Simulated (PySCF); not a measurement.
C$_{6}$H$_{9}$O$_{3}$ (charge −1): NMR shielding calculation

- system: C$_{6}$H$_{9}$O$_{3}$, charge −1
- method: GIAO PBE0/pcSseg-1 NMR shielding, non-relativistic, gas phase (PySCF 2.14.0)

The geometry comes from this level: GFN2-xTB. Figures and captions count atoms from 1; the log counts them from 0 in places.

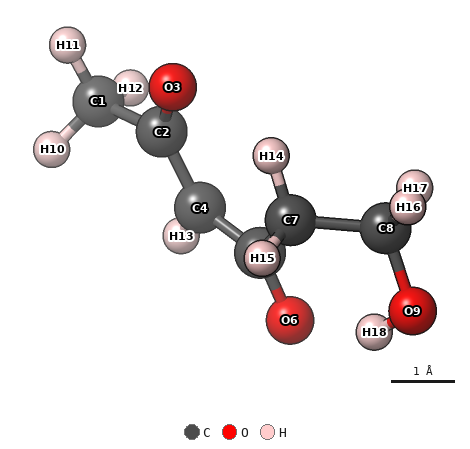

*The structure as given in the input (ball-and-stick view, seen at a tilt; atoms are numbered from 1 in the order of the input).*

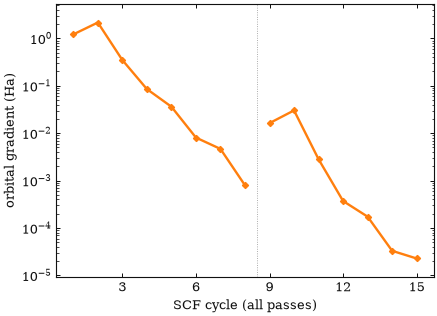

*Convergence of the self-consistent field: orbital gradient against the SCF cycle. The dotted line marks the change from a coarse to the final integration grid.*

The first 8 cycles use a coarse grid, the final grid takes over at cycle 9, and the field converges after 15 cycles in all.

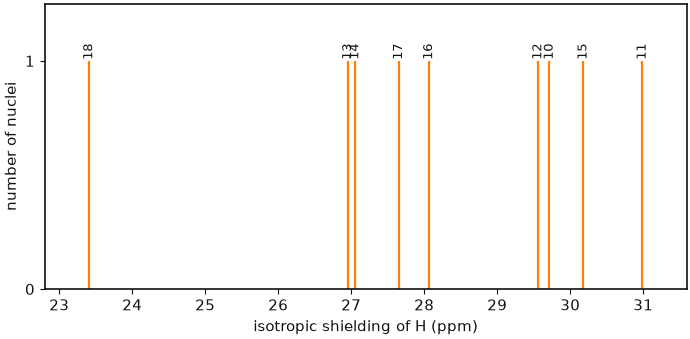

*Isotropic shieldings of the hydrogen nuclei in this fixed geometry, labelled by atom number; shielding grows to the right, so chemical shift grows to the left.*

The least shielded is H18 (23.4 ppm), the most shielded H11 (31.0 ppm).

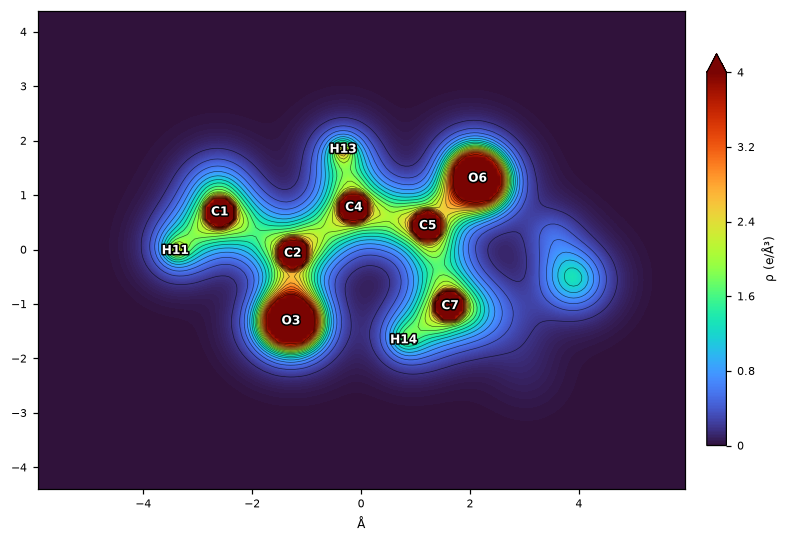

*Electron density on the plane of atoms C2, C4 and C5.*

Atoms in the plane: C, O and H. C–O (1.24 Å): ρ is about 3 e/Å³ halfway. C–C (1.40 Å): ρ at the midpoint is about 2.1 e/Å³.

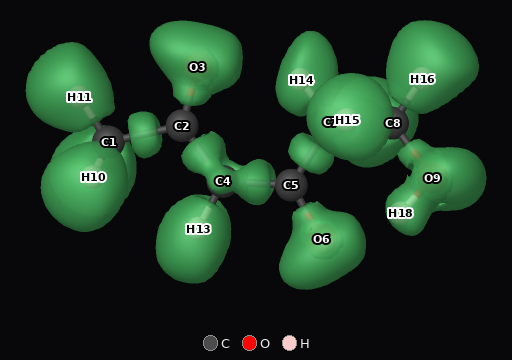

*Isosurface of the electron localisation function at 0.75 (green), seen face on. Core shells and regions of very low density are left out.*

Values along some short contacts: C–O (1.24 Å): the ELF peaks at about 0.90 between the atoms (a double or triple bond). C–C (1.40 Å): the ELF peaks at about 0.95 between the atoms (a shared electron pair).

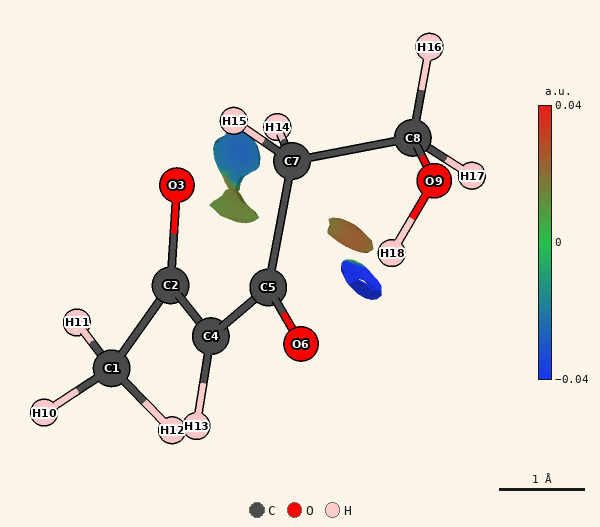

*Non-covalent interaction (NCI) plot: the surface where the reduced density gradient is 0.4, for densities under 0.05 a.u., coloured by sign(λ₂)ρ; seen at an oblique angle.*

H18···O6 (1.7 Å): a hydrogen bond (blue, attractive) Between H18 and O9 on one side and C7 and C8 on the other: a weak, van der Waals-like contact (green)

The input that produced these results follows, with the program's output.

Input
```
{"job": {"kind": "nmr", "xc": "PBE0", "basis": "pcSseg-1"}, "charge": -1, "multiplicity": 1}
C      3.174571    -0.493034    -0.401945
C      1.731992    -0.182743     0.041248
O      1.482261    -0.207106     1.257604
C      0.862269     0.089494    -1.026979
C     -0.499268     0.400625    -0.999048
O     -1.167303     0.607704    -2.047110
C     -1.219322     0.508743     0.343627
C     -2.576883    -0.194378     0.278623
O     -3.401624     0.334111    -0.729106
H      3.564479     0.315970    -1.017422
H      3.809264    -0.616652     0.474078
H      3.192867    -1.411593    -0.987223
H      1.298279     0.046126    -2.019640
H     -0.598653     0.084661     1.129928
H     -1.382974     1.570562     0.554296
H     -3.114145    -0.089822     1.232153
H     -2.413711    -1.273123     0.102294
H     -2.750859     0.516772    -1.461795
```

The first line tells a small driver script what to run in PySCF; the rest is the geometry in Å.

Launch command:
```bash
OMP_NUM_THREADS=1 python <driver script> task.json out
```

The program's output
```
coarse grid: 15360 points
cycle   1  E = -458.8496784189  dE =  1.308e+00  |g| = 1.211e+00  |ddm| = 3.835e+00
cycle   2  E = -458.2478545988  dE =  6.018e-01  |g| = 2.155e+00  |ddm| = 3.990e+00
cycle   3  E = -459.1060615622  dE = -8.582e-01  |g| = 3.488e-01  |ddm| = 3.135e+00
cycle   4  E = -459.1325293792  dE = -2.647e-02  |g| = 8.517e-02  |ddm| = 4.010e-01
cycle   5  E = -459.1336213080  dE = -1.092e-03  |g| = 3.613e-02  |ddm| = 8.956e-02
cycle   6  E = -459.1338818343  dE = -2.605e-04  |g| = 8.071e-03  |ddm| = 3.851e-02
cycle   7  E = -459.1338901398  dE = -8.306e-06  |g| = 4.652e-03  |ddm| = 1.156e-02
cycle   8  E = -459.1338942094  dE = -4.070e-06  |g| = 7.950e-04  |ddm| = 4.558e-03
final grid: 149224 points
cycle   9  E = -459.2173634693  dE = -2.347e-05  |g| = 1.627e-02  |ddm| = 3.669e-02
cycle  10  E = -459.2172405714  dE =  1.229e-04  |g| = 3.019e-02  |ddm| = 3.841e-02
cycle  11  E = -459.2174118163  dE = -1.712e-04  |g| = 2.820e-03  |ddm| = 2.832e-02
cycle  12  E = -459.2174133227  dE = -1.506e-06  |g| = 3.704e-04  |ddm| = 2.500e-03
cycle  13  E = -459.2174133431  dE = -2.033e-08  |g| = 1.733e-04  |ddm| = 4.448e-04
cycle  14  E = -459.2174133493  dE = -6.205e-09  |g| = 3.299e-05  |ddm| = 1.706e-04
cycle  15  E = -459.2174133494  dE = -1.355e-10  |g| = 2.274e-05  |ddm| = 5.172e-05
converged SCF energy = -459.2174133494

GIAO shielding tensors (ppm)
atom      isotropic    diamagn.    paramagn.     s11        s22        s33       span
  0 C      153.703     252.590     -98.887    116.117    154.178    190.814     74.697
  1 C       -0.687     243.839    -244.526   -102.611     -1.044    101.594    204.205
  2 O     -129.281     407.932    -537.213   -517.142   -211.450    340.748    857.890
  3 C       89.670     258.090    -168.421      8.942    126.296    133.771    124.829
  4 C      -11.407     249.600    -261.007    -89.049    -46.302    101.129    190.177
  5 O      -70.067     401.713    -471.780   -386.909   -128.242    304.950    691.858
  6 C      149.223     251.055    -101.833    135.923    151.338    160.407     24.484
  7 C      118.203     244.856    -126.653     93.929    104.294    156.386     62.457
  8 O      301.966     394.391     -92.425    269.888    292.845    343.165     73.277
  9 H       29.716      30.103      -0.387     26.228     29.919     32.999      6.771
 10 H       30.988      29.903       1.086     28.186     29.641     35.139      6.953
 11 H       29.559      30.348      -0.789     26.263     29.595     32.818      6.554
 12 H       26.954      35.276      -8.322     23.671     24.981     32.211      8.539
 13 H       27.052      33.119      -6.067     20.969     25.132     35.055     14.086
 14 H       30.179      31.623      -1.444     27.358     29.053     34.126      6.768
 15 H       28.064      29.459      -1.395     23.043     28.184     32.964      9.921
 16 H       27.650      30.859      -3.209     23.085     27.962     31.904      8.819
 17 H       23.408      31.190      -7.783      7.954     20.852     41.417     33.463
```

Summary

| quantity | value |
| --- | --- |
| outcome | converged |
| total energy | −459.217413 hartree |
| HOMO | −1.48 eV |
| LUMO | 4.03 eV |
| isotropic shielding, C | −11.4 to 153.7 ppm |
| isotropic shielding, O | −129.3 to 302.0 ppm |
| isotropic shielding, H | 23.4 to 31.0 ppm |
| hardware | 1 CPU thread, shared host |
| wall time | 38 s |
| peak memory | 0.86 GiB |

Hardware used: one thread of Intel Xeon Platinum 8488C. The machine was shared with other jobs.
